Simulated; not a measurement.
**Geometry relaxation, with input and output: CH$_{4}$O$_{2}$Si (part 2 of 2)**

CH$_{4}$O$_{2}$Si, SMILES O=C=O.[SiH4]; RKS PBE-D4/def2-SVP.

Trajectory as extended XYZ, continued:
```
8
Properties=species:S:1:pos:R:3:forces:R:3 step=9 energy=-13058.15404
O     0.1310   -1.2094   -2.7622   -0.0045  -0.0006  -0.0047
C    -0.1995   -0.1699   -2.3296    0.0006  -0.0066  -0.0012
O    -0.5297    0.8707   -1.8951   -0.0006   0.0067   0.0063
Si    0.1182    0.1066    1.3974   -0.0004   0.0023   0.0001
H    -0.9100    1.1866    1.5716   -0.0005  -0.0025  -0.0042
H     1.3101    0.6504    0.6623    0.0023  -0.0012   0.0041
H    -0.4728   -1.0325    0.6126    0.0061  -0.0009  -0.0020
H     0.5527   -0.4026    2.7429   -0.0031   0.0029   0.0017
8
Properties=species:S:1:pos:R:3:forces:R:3 step=10 energy=-13058.14468 accepted=F
O    -0.0192   -1.1937   -2.8899   -0.1967   0.7973   0.4128
C    -0.2504   -0.1686   -2.3481    0.0167   0.0481   0.0431
O    -0.4772    0.8581   -1.8018    0.1799  -0.8446  -0.4625
Si    0.1464    0.1074    1.4070   -0.0253  -0.0094   0.0264
H    -0.9472    1.1522    1.4159    0.1534  -0.1309  -0.0059
H     1.4054    0.6638    0.7864   -0.1218  -0.0220   0.0540
H    -0.3046   -1.0945    0.6035    0.0444   0.1225   0.1094
H     0.4467   -0.3247    2.8268   -0.0506   0.0390  -0.1774
8
Properties=species:S:1:pos:R:3:forces:R:3 step=11 energy=-13058.15549
O     0.0571   -1.2057   -2.8240   -0.0612   0.1927   0.0841
C    -0.2212   -0.1705   -2.3417    0.0063   0.0084   0.0111
O    -0.4978    0.8661   -1.8566    0.0520  -0.2018  -0.0951
Si    0.1314    0.1073    1.4036   -0.0117   0.0009   0.0072
H    -0.9275    1.1689    1.5062    0.0208  -0.0254  -0.0050
H     1.3489    0.6640    0.7195   -0.0159  -0.0117   0.0143
H    -0.3964   -1.0602    0.6121    0.0164   0.0230   0.0106
H     0.5056   -0.3699    2.7808   -0.0067   0.0138  -0.0272
8
Properties=species:S:1:pos:R:3:forces:R:3 step=12 energy=-13058.15630
O     0.0155   -1.2018   -2.8550   -0.0557   0.1879   0.0878
C    -0.2311   -0.1722   -2.3443    0.0095   0.0094   0.0125
O    -0.4753    0.8587   -1.8306    0.0433  -0.1963  -0.1038
Si    0.1360    0.1087    1.4055   -0.0063   0.0003  -0.0012
H    -0.9385    1.1584    1.4733    0.0338  -0.0322  -0.0045
H     1.3662    0.6704    0.7485   -0.0216  -0.0007   0.0136
H    -0.3561   -1.0701    0.6069    0.0122   0.0236   0.0255
H     0.4832   -0.3522    2.7955   -0.0153   0.0080  -0.0300
8
Properties=species:S:1:pos:R:3:forces:R:3 step=13 energy=-13058.15732
O    -0.0265   -1.2021   -2.8759   -0.0398   0.1404   0.0659
C    -0.2417   -0.1708   -2.3558    0.0104   0.0064   0.0124
O    -0.4546    0.8616   -1.8327    0.0282  -0.1479  -0.0770
Si    0.1435    0.1078    1.4115   -0.0124   0.0013   0.0040
H    -0.9448    1.1433    1.4476    0.0210  -0.0191  -0.0045
H     1.3809    0.6824    0.7806   -0.0159  -0.0050   0.0088
H    -0.3169   -1.0826    0.6122    0.0128   0.0187   0.0110
H     0.4600   -0.3397    2.8124   -0.0043   0.0053  -0.0205
8
Properties=species:S:1:pos:R:3:forces:R:3 step=14 energy=-13058.15829
O    -0.0893   -1.2032   -2.8951   -0.0250   0.1034   0.0519
C    -0.2537   -0.1741   -2.3536    0.0104  -0.0117  -0.0005
O    -0.4163    0.8560   -1.8095    0.0135  -0.0903  -0.0558
Si    0.1492    0.1098    1.4115    0.0170  -0.0028  -0.0172
H    -0.9561    1.1258    1.4079    0.0018  -0.0080   0.0033
H     1.3963    0.7045    0.8205   -0.0098   0.0016   0.0090
H    -0.2594   -1.0883    0.5967    0.0006   0.0075   0.0160
H     0.4292   -0.3306    2.8216   -0.0085   0.0002  -0.0067
8
Properties=species:S:1:pos:R:3:forces:R:3 step=15 energy=-13058.15819 accepted=F
O    -0.1759   -1.2122   -2.9147   -0.0325   0.3088   0.1632
C    -0.2676   -0.1746   -2.3673    0.0061  -0.0234  -0.0081
O    -0.3583    0.8639   -1.8179    0.0268  -0.2856  -0.1538
Si    0.1592    0.1110    1.4177    0.0079  -0.0126  -0.0093
H    -0.9752    1.0943    1.3756    0.0148  -0.0072  -0.0057
H     1.4128    0.7392    0.8745   -0.0325  -0.0075   0.0084
H    -0.1903   -1.1008    0.5934    0.0105   0.0277   0.0151
H     0.3953   -0.3209    2.8387   -0.0011  -0.0002  -0.0097
8
Properties=species:S:1:pos:R:3:forces:R:3 step=16 energy=-13058.15883
O    -0.1234   -1.2124   -2.8678    0.0092  -0.0955  -0.0461
C    -0.2558   -0.1702   -2.3477   -0.0046   0.0138   0.0040
O    -0.3883    0.8737   -1.8262   -0.0057   0.0806   0.0405
Si    0.1527    0.1074    1.4068   -0.0083   0.0039   0.0116
H    -0.9662    1.1077    1.3965   -0.0019   0.0004  -0.0020
H     1.3967    0.7209    0.8322    0.0072   0.0043  -0.0018
H    -0.2353   -1.0932    0.5876    0.0026  -0.0054  -0.0063
H     0.4197   -0.3340    2.8186    0.0015  -0.0021   0.0002
8
Properties=species:S:1:pos:R:3:forces:R:3 step=17 energy=-13058.15947
O    -0.2168   -1.2322   -2.8458   -0.0048   0.1924   0.0971
C    -0.2689   -0.1686   -2.3482   -0.0168   0.0125  -0.0053
O    -0.3231    0.8970   -1.8505    0.0217  -0.2079  -0.0880
Si    0.1616    0.1063    1.4079   -0.0129   0.0051  -0.0052
H    -0.9876    1.0725    1.3614    0.0122  -0.0106   0.0002
H     1.4075    0.7634    0.8855   -0.0080  -0.0043   0.0057
H    -0.1591   -1.0984    0.5636    0.0073   0.0124   0.0038
H     0.3864   -0.3401    2.8259    0.0012   0.0004  -0.0084
8
Properties=species:S:1:pos:R:3:forces:R:3 step=18 energy=-13058.15993
O    -0.2142   -1.2308   -2.8478    0.0002   0.0603   0.0353
C    -0.2666   -0.1728   -2.3416   -0.0133   0.0028  -0.0091
O    -0.3207    0.8871   -1.8352    0.0121  -0.0630  -0.0282
Si    0.1595    0.1093    1.4036   -0.0007   0.0002   0.0014
H    -0.9880    1.0768    1.3659    0.0039  -0.0038  -0.0012
H     1.4052    0.7659    0.8814   -0.0041   0.0010   0.0023
H    -0.1643   -1.0912    0.5555    0.0028   0.0030   0.0008
H     0.3892   -0.3444    2.8182   -0.0009  -0.0006  -0.0012
8
Properties=species:S:1:pos:R:3:forces:R:3 step=19 energy=-13058.16030
O    -0.2421   -1.2378   -2.8352   -0.0027  -0.0035   0.0000
C    -0.2705   -0.1734   -2.3423   -0.0004   0.0032   0.0015
O    -0.2985    0.8924   -1.8477    0.0022   0.0003  -0.0012
Si    0.1615    0.1096    1.4039    0.0003   0.0001  -0.0001
H    -0.9943    1.0665    1.3615   -0.0007  -0.0010  -0.0008
H     1.4051    0.7818    0.8973    0.0000   0.0016   0.0014
H    -0.1435   -1.0878    0.5448    0.0020   0.0002  -0.0007
H     0.3822   -0.3513    2.8175   -0.0008  -0.0008  -0.0001
8
Properties=species:S:1:pos:R:3:forces:R:3 step=20 energy=-13058.15400 accepted=F
O    -0.3790   -1.2671   -2.7644    0.0430   0.7499   0.2916
C    -0.2866   -0.1763   -2.3207    0.0464   0.0177   0.0381
O    -0.1873    0.9139   -1.8711   -0.0913  -0.7639  -0.3351
Si    0.1707    0.1119    1.3898    0.0234  -0.0074  -0.0282
H    -1.0285    1.0156    1.3212    0.0267  -0.0150  -0.0099
H     1.4075    0.8569    0.9636   -0.0604  -0.0326   0.0175
H    -0.0398   -1.0743    0.4811    0.0107   0.0515   0.0451
H     0.3429   -0.3808    2.8004    0.0014  -0.0002  -0.0191
8
Properties=species:S:1:pos:R:3:forces:R:3 step=21 energy=-13058.16069
O    -0.2873   -1.2481   -2.8090   -0.0079   0.0579   0.0222
C    -0.2787   -0.1733   -2.3370    0.0123  -0.0006   0.0095
O    -0.2679    0.9023   -1.8620   -0.0047  -0.0572  -0.0305
Si    0.1663    0.1099    1.4009    0.0020  -0.0028  -0.0063
H    -1.0031    1.0499    1.3426    0.0029  -0.0037   0.0020
H     1.4097    0.8057    0.9256   -0.0062  -0.0028   0.0036
H    -0.1039   -1.0839    0.5246    0.0034   0.0059   0.0021
H     0.3649   -0.3626    2.8141   -0.0018   0.0033  -0.0026
8
Properties=species:S:1:pos:R:3:forces:R:3 step=22 energy=-13058.16031 accepted=F
O    -0.3474   -1.2619   -2.7703   -0.0011   0.2472   0.0902
C    -0.2863   -0.1725   -2.3319    0.0289   0.0024   0.0221
O    -0.2204    0.9169   -1.8890   -0.0281  -0.2501  -0.1090
Si    0.1708    0.1090    1.3971    0.0122  -0.0002  -0.0089
H    -1.0167    1.0255    1.3287    0.0039  -0.0038  -0.0067
H     1.4097    0.8377    0.9577   -0.0222  -0.0132   0.0068
H    -0.0572   -1.0786    0.4986    0.0046   0.0201   0.0147
H     0.3474   -0.3762    2.8091    0.0019  -0.0023  -0.0092
8
Properties=species:S:1:pos:R:3:forces:R:3 step=23 energy=-13058.16091
O    -0.3170   -1.2537   -2.7905   -0.0084   0.0556   0.0186
C    -0.2824   -0.1735   -2.3320    0.0169  -0.0022   0.0115
O    -0.2448    0.9071   -1.8701   -0.0089  -0.0529  -0.0295
Si    0.1686    0.1098    1.3979    0.0032  -0.0010  -0.0071
H    -1.0095    1.0383    1.3329    0.0011  -0.0019   0.0006
H     1.4099    0.8214    0.9410   -0.0062  -0.0033   0.0040
H    -0.0802   -1.0803    0.5102    0.0030   0.0048   0.0049
H     0.3554   -0.3694    2.8104   -0.0006   0.0008  -0.0029
8
Properties=species:S:1:pos:R:3:forces:R:3 step=24 energy=-13058.16101
O    -0.3526   -1.2591   -2.7674   -0.0041   0.0982   0.0338
C    -0.2865   -0.1720   -2.3280    0.0180  -0.0039   0.0112
O    -0.2172    0.9155   -1.8852   -0.0143  -0.0949  -0.0433
Si    0.1710    0.1094    1.3948    0.0068  -0.0050   0.0006
H    -1.0179    1.0235    1.3207    0.0029  -0.0027  -0.0033
H     1.4098    0.8385    0.9591   -0.0095  -0.0037   0.0007
H    -0.0517   -1.0800    0.4989    0.0012   0.0104   0.0011
H     0.3451   -0.3759    2.8068   -0.0010   0.0017  -0.0008
8
Properties=species:S:1:pos:R:3:forces:R:3 step=25 energy=-13058.16111
O    -0.3593   -1.2581   -2.7644   -0.0045   0.0563   0.0182
C    -0.2857   -0.1725   -2.3235    0.0144  -0.0039   0.0078
O    -0.2095    0.9135   -1.8795   -0.0108  -0.0518  -0.0272
Si    0.1710    0.1088    1.3933    0.0023   0.0046  -0.0081
H    -1.0198    1.0203    1.3171    0.0008  -0.0014   0.0007
H     1.4074    0.8418    0.9577   -0.0039  -0.0030   0.0047
H    -0.0485   -1.0780    0.4936    0.0020   0.0014   0.0079
H     0.3444   -0.3759    2.8055   -0.0003  -0.0020  -0.0039
8
Properties=species:S:1:pos:R:3:forces:R:3 step=26 energy=-13058.16119
O    -0.3673   -1.2574   -2.7638   -0.0008  -0.0007  -0.0002
C    -0.2867   -0.1725   -2.3240   -0.0001   0.0009   0.0004
O    -0.2059    0.9136   -1.8824    0.0003  -0.0001  -0.0005
Si    0.1721    0.1092    1.3933    0.0001  -0.0002   0.0007
H    -1.0206    1.0175    1.3128   -0.0003   0.0001  -0.0005
H     1.4086    0.8446    0.9639    0.0002   0.0004   0.0005
H    -0.0409   -1.0789    0.4944    0.0008  -0.0004  -0.0004
H     0.3408   -0.3762    2.8057   -0.0003   0.0000   0.0001
```

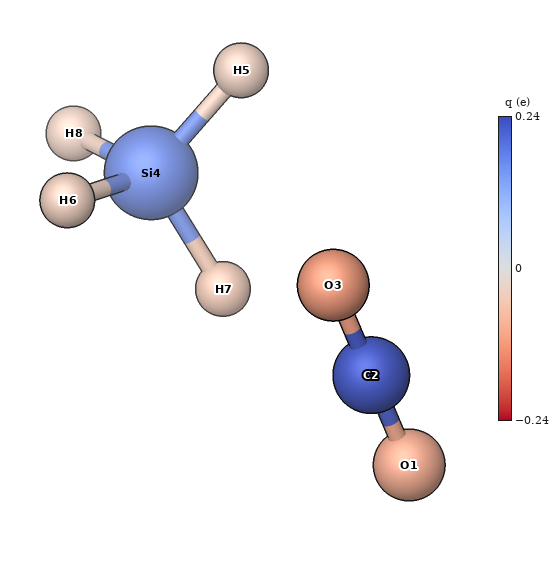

Figure 1. Mulliken charges, as the colour of each atom (ball-and-stick view, seen at a tilt; atoms are numbered from 1 in the order of the input; Mulliken charges depend strongly on the basis). By element: O −0.11 to −0.10, C +0.23, Si +0.18 and H −0.06 to −0.04 e.

The run was set up as follows.

The input:
```yaml
crystal:
  periodic: [false, false, false]
  atoms:
    - {symbol: O, position_ang: [0.229000, -1.119000, -2.460600]}
    - {symbol: C, position_ang: [-0.101700, -0.028300, -2.361400]}
    - {symbol: O, position_ang: [-0.434900, 1.062400, -2.272300]}
    - {symbol: Si, position_ang: [0.061400, 0.017800, 1.422100]}
    - {symbol: H, position_ang: [-0.891400, 1.097800, 1.660000]}
    - {symbol: H, position_ang: [1.019600, 0.429600, 0.394000]}
    - {symbol: H, position_ang: [-0.655100, -1.168400, 0.957700]}
    - {symbol: H, position_ang: [0.773100, -0.292000, 2.660400]}
basis:
  gaussian: {orbitals: def2-SVP}
hamiltonian: {xc: pbe, dispersion: d4}
relax: {f_tol: 0.03, max_steps: 250}
```

Run as:
```bash
dft run in.yaml --threads 4 --pin off --events-out ev --progress --plain --max-ram 9574MiB
```

Summary:

| quantity | value |
| --- | --- |
| outcome | converged |
| total energy | −13058.1612 eV |
| mean-field energy | −13058.0568 eV |
| dispersion energy | −0.1044 eV |
| SCF solution under orbital rotations | stable |
| largest force (length of the vector) at the end | 0.001 eV/Å |
| dipole moment | 0.13 D |
| hardware | 4 threads of Arm Neoverse V2, 23 GiB of memory available, shared host |
| wall time | 14 s (CPU time 47 s) |
| peak memory | 0.14 GiB |
